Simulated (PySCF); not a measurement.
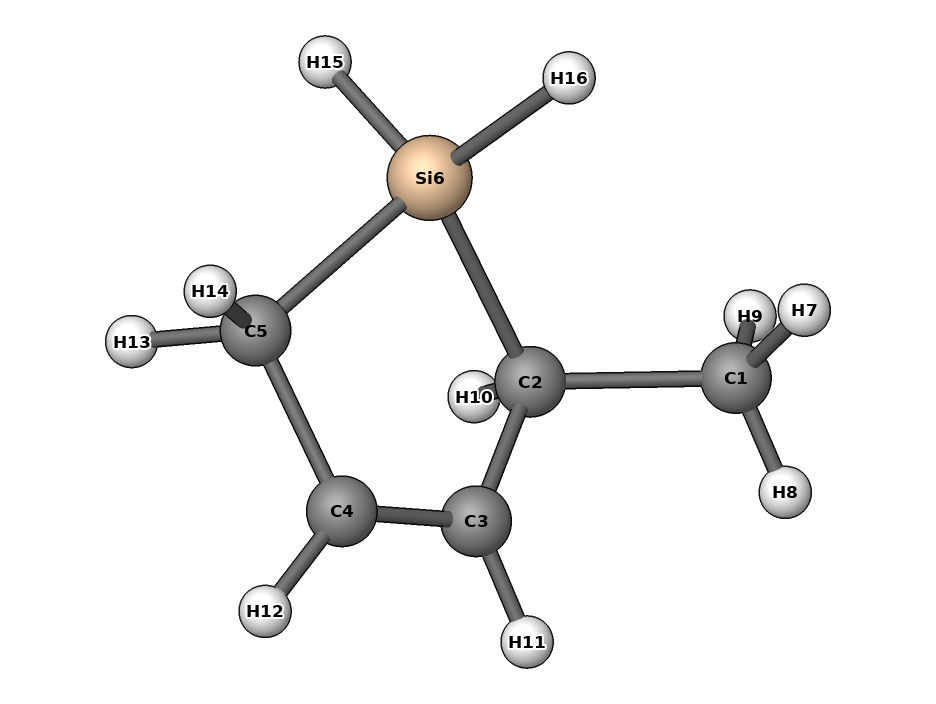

The questions are on isotropic NMR shieldings of the H atoms. Geometry: a frame of a GFN2-xTB molecular-dynamics simulation, not a minimum. Level of theory: GIAO PBE0/pcSseg-1 NMR shielding, non-relativistic, gas phase (PySCF 2.14.0).

> Which H atom is the most shielded (lowest chemical shift)?

H8 (32.68 ppm).

> Which H atom is the least shielded (highest chemical shift)?

H12 (24.50 ppm).

> How wide is the range of H shifts?

8.18 ppm.

List the isotropic NMR shieldings of the H atoms.

```csv
atom,σ (ppm)
H7,30.72
H8,32.68
H9,29.01
H10,28.48
H11,26.67
H12,24.50
H13,28.90
H14,29.72
H15,26.03
H16,24.89
```

Timing: the PBE0/pcSseg-1 NMR shielding run behind this (16 atoms in its input) took 52 s of wall time on one thread (processor not recorded).
